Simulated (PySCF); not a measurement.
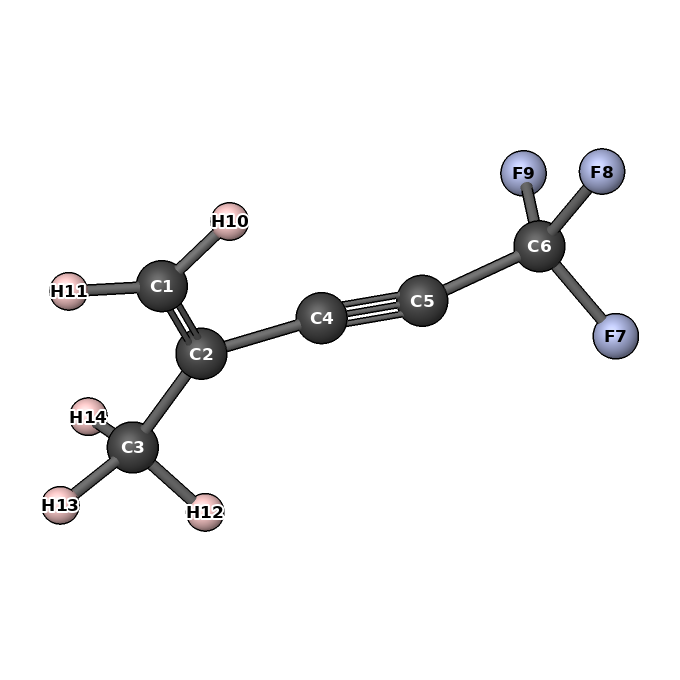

The questions are on isotropic NMR shieldings of the F atoms. Geometry: a frame of a GFN2-xTB molecular-dynamics simulation, not a minimum. Properties computed with GIAO PBE0/pcSseg-1 NMR shielding, non-relativistic, gas phase (PySCF 2.14.0).

List the isotropic NMR shieldings of the F atoms.

```tsv
atom	σ (ppm)
F7	245.0
F8	227.8
F9	236.6
```

The PBE0/pcSseg-1 NMR shielding run behind this (14 atoms in its input) took 55 s on one thread (processor not recorded).
